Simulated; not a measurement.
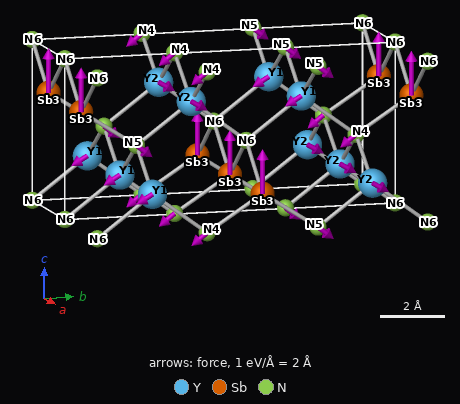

Starting geometry of solid Y2SbN3 (built on the Cu2GeS3-44 type type) with the computed forces as purple arrows. The picture is a ball-and-stick view of the conventional cell (2 times the calculation's cell), repeated 2 × 1 × 1 with one cell outlined, seen slightly off an axis. Lengths and directions refer to the drawn axes.

These are results of DFT, PBEsol, plane waves, PAW, not measurements. (plane-wave cutoff 420 eV; k-point mesh 8 × 8 × 8; occupations fermi dirac; smearing width 0.03 eV; no spin polarisation; cell and atoms relaxed; force threshold 0.01 eV/Å; at most 120 steps)

Q: What follows when this structure is relaxed?

A: It isn't relaxed: the largest force vector, on Sb3, is 0.72 eV/Å. The final displacements follow the starting forces only in part (cosine between the two patterns 0.82). The largest moves relative to the cell, 0.081 Å, are those of N4 and N5. N5 goes along [0 3 −1]. Largest moves by element: N 0.081 Å, Sb 0.077 Å, Y 0.019 Å. The drawn cell changes as follows: a 3.672 → 3.810 Å (+3.8 %), b 10.890 → 11.646 Å (+6.9 %), c 5.167 → 4.882 Å (−5.5 %); the volume changes by +4.9 %. Near-neighbour distances that change, for instance: Sb3–N4 2.167 → 2.356 Å, Y1–N6 2.256 → 2.313 Å, Sb3–N6 2.311 → 2.265 Å, Y1–N5 2.227 → 2.252 Å. Among the angles between lasting bonds that change: N6–Sb3–N6 105.2° → 114.5°, Sb3–N6–Sb3 105.2° → 114.5°, Y1–N6–Y2 107.2° → 113.2°. The space group stays Imm2 (No. 44). Over 13 accepted moves (18 points after the start) the energy falls by 30.5 meV per atom. Largest force component: 0.72 eV/Å at the start, 0.0071 eV/Å at the end. Pressure: 5.56 GPa at the start and −0.02 GPa at the end. The line search rejected the trial step at point 10 of the run. The SCF was repeated 4 times at an unchanged geometry on a basis and grid sized afresh for the cell, which shifted the energy by 2.6 meV per atom at most. Cost: 3.5 min on 2 threads of AMD EPYC 7R13 Processor (Zen 3), on a shared host, peak memory 0.61 GiB.
